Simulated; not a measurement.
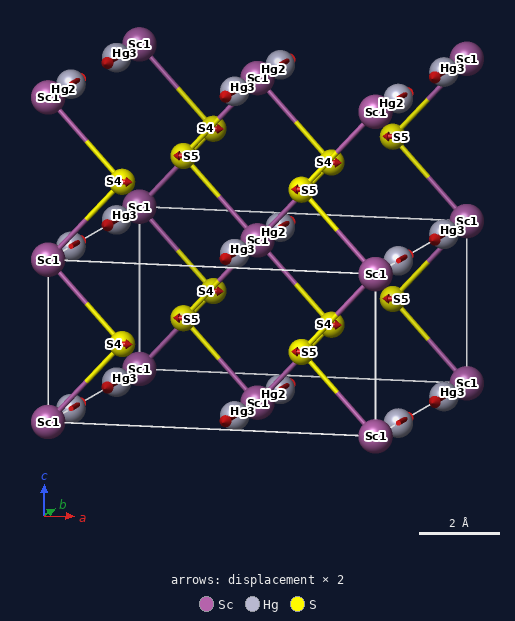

A relaxation of solid ScHg2S2 (built on the CdN2Cl2 type) (coarse preliminary run). The starting structure is drawn; red arrows show the displacements (the part carried along by the change of the cell is left out), magnified 2 times.

Style: ball-and-stick. Shown: the conventional cell (2 times the calculation's cell), repeated 1 × 1 × 2 with one cell outlined, slightly off an axis. Lengths and directions refer to the drawn axes.

Case: CdN2Cl2 type (Cmmm, No. 65).

Computed with an electronic-structure code, DFT PBE, scalar-relativistic, plane waves, PAW. Set-up: plane-wave cutoff 420 eV; k-point mesh 4 × 4 × 4; occupations gaussian; smearing width 0.1 eV; no spin polarisation; cell and atoms relaxed; force threshold 0.04 eV/Å; at most 70 steps.

> What happened in the run?

The energy falls by 1129 meV per atom in 7 accepted moves (8 points after the start). Largest force component: 8.9 eV/Å at the start, 0.006 eV/Å at the end. The pressure goes from 7.19 to −0.03 GPa. At 1 point the geometry stayed and the basis and grid were re-selected for the new cell (energy shift of 0.4 meV per atom at most each time). The largest moves relative to the cell, 0.57 Å, are those of Hg2 and Hg3. Hg2 goes along +b. By element the largest moves are Hg 0.57 Å, S 0.14 Å. Sc stays in place. The volume changes by −17.9 %, with a 8.492 → 7.297 Å (−14.1 %), b 8.607 → 9.459 Å (+9.9 %), c 4.112 → 3.575 Å (−13.1 %). Near-neighbour distances that change, for instance: Sc1–Hg2 2.152 → 2.931 Å, Hg2–S4 3.778 → 3.146 Å, Sc1–S4 2.812 → 2.526 Å. Among the angles between lasting bonds that change: S4–Sc1–S5 86.1° → 89.9°, S4–Sc1–S4 93.9° → 90.1°, Sc1–S4–Sc1 93.9° → 90.1°. The space group stays Cmmm (No. 65).

Limits of the set-up: the k-point mesh is coarse for a cell with partly filled bands; layers or molecules are held without a dispersion correction, so their spacing is unreliable.

Timing: the PBE cell relaxation behind this (5 atoms in its input) needed 85 s of wall time on one thread of Arm Neoverse V1, with a peak memory of 0.46 GiB. The command was `dft run input.yaml --threads 1 --pin off --max-ram 2560MiB --backend cpu --events-out ev --progress --plain --runs-dir out`. The host was shared, so the time is rough. The program was a development build.
